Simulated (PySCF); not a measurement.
**C5 (pentacarbon): density, localisation and related maps**

```xyz
5

C    -2.3205   -0.1937   -1.0835
C    -1.1556   -0.1005   -0.5313
C     0.0063   -0.0060    0.0185
C     1.1687    0.0876    0.5677
C     2.3343    0.1774    1.1195
```

Geometry: PBE0-D3(BJ)/def2-SVP.

These are results of PBE0/pcSseg-1, SCF density, gas phase, non-relativistic (PySCF), not measurements.

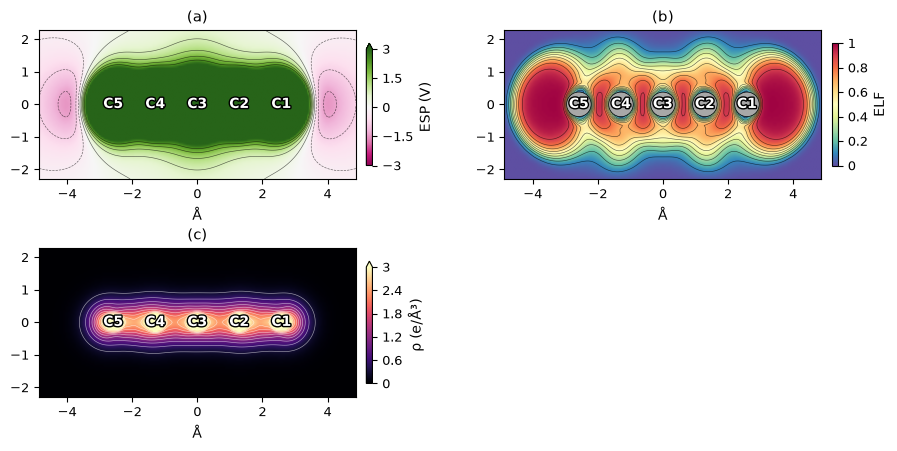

Figure 1. (a) electrostatic potential; (b) electron localisation function; (c) total electron density on a plane that holds the molecular axis. Grey discs cover the atomic cores in the ELF map.

What do the fields say about this system?

- The plane passes through C nuclei.
- C–C (1.29 Å): the density is about 2.4 e/Å³ at the midpoint; the ELF peaks at about 0.90 between the atoms (a short, multiple covalent bond).
- The ELF also peaks beside C5 and C1, away from the bonds: lone-pair regions.
- In this plane, outside the dense part of the molecule, the potential is most negative (−1.5 V) near C1 and C5.

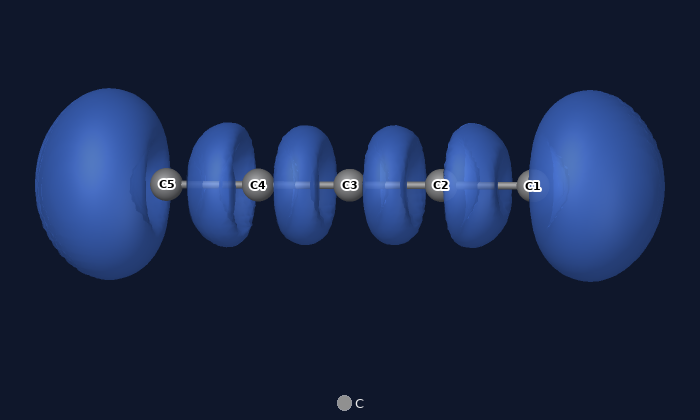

Figure 2. Isosurface of the electron localisation function at 0.75 (blue), seen from one side. Only the valence region is drawn (cores and ρ < 0.01 e/Å³ removed).

Where are the electrons localised?

At this value the surface marks out four regions between bonded C–C atoms (shared pairs) and two lobes on C, pointing away from the bonds (lone pairs).

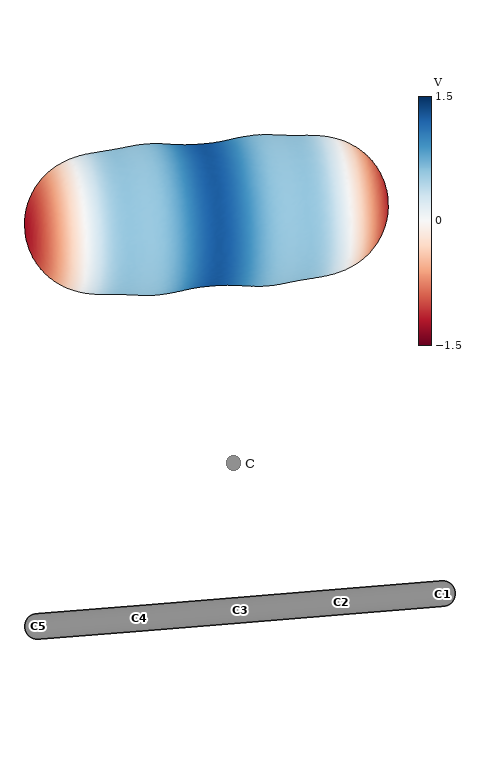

Figure 3. The electrostatic potential painted on the density surface at 0.002 e/bohr³, seen at a tilt; red is negative and blue positive. The bare structure is drawn below in the same view.

Describe the electrostatic potential map.

The most negative region (about −1.2 V, or −28 kcal/mol for a unit charge) lies over C1 and C5, the most positive (about +1.2 V, or +28 kcal/mol for a unit charge) over C3.

How polar is the molecule by this calculation?

Its dipole moment is zero.

Cost: the PBE0/pcSseg-1 NMR shielding run behind this (5 atoms in its input) took 3.6 s of wall time on one thread of AMD EPYC 9R45, with a peak memory of 0.38 GiB. The host was shared with other jobs, which can slow a run.
